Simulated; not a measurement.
**Single-point calculation of ZrF (charge +1)**

- system: ZrF, charge +1
- method: RKS PBE0-D4/def2-TZVPP

The geometry comes from this level: PBE0-D4/def2-TZVPP.

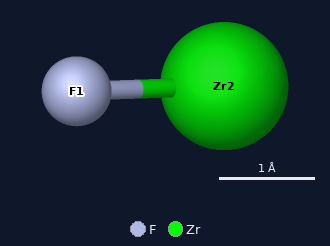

*The input geometry (ball-and-stick view, seen at a tilt; atoms are numbered from 1 in the order of the input). Sticks mark near contacts.*

Input file:
```yaml
crystal:
  periodic: [false, false, false]
  atoms:
    - { symbol: F, position_ang: [0.0, -1.0e-08, 0.22346244] }
    - { symbol: Zr, position_ang: [0.0, 1.0e-08, 2.07697756] }
total_charge: 1
basis:
  gaussian: { orbitals: def2-TZVPP }
hamiltonian:
  xc: pbe0
  dispersion: d4
```

Run as:
```bash
dft run input.yaml --threads 2 --pin off --max-ram 5120MiB --backend cpu --events-out ev --progress --plain --runs-dir out
```

What the program printed:
```
Engine: dft, x86_64-unknown-linux-gnu
Functional definition: PBE0
  parameter a = 0.25
  parameter kappa = 0.804
  parameter beta = 0.06672455060314922
  exchange = (1 - a)*pbe_x(kappa = kappa, mu = beta*pi^2/3) + a*exact_x
  correlation = pbe_c(beta = beta)
546 factors; their error is unknown
mean field evaluation 1: about -3968.3847 eV, gradient 1.1e2 eV
mean field evaluation 2: about -3626.9948 eV, gradient 2.7e2 eV
mean field evaluation 4: about -3985.7265 eV, gradient 1.7e1 eV
mean field evaluation 8: about -3986.2483 eV, gradient 1.5e-1 eV
mean field evaluation 16: about -3986.2867 eV, gradient 6.5e-3 eV
mean field evaluation 32: about -3986.2867 eV, gradient 4.8e-5 eV
mean field -3986.84804591 eV, -146.5139633046 hartree, gradient 7.0e-6 eV, S^2 0.000000; 3 other end points of the search recorded, 0 dependent functions left out
reference -3986.84807378 eV, -146.5139643286 hartree; 10, 10 occupied and 77, 77 virtual orbitals, 546 factors
Total energy: -3986.86934943 eV, -146.5147461944 hartree
```

Results in brief:

- outcome: converged
- total energy: −3986.8693 eV
- mean-field energy: −3986.8481 eV
- SCF solution under orbital rotations: stable
- hardware: 2 threads of Intel Xeon @ 2.50GHz (Skylake/Cascade Lake), 189 GiB of memory available, shared host
- wall time: 6.1 s (CPU time 11 s)
- peak memory: 0.15 GiB
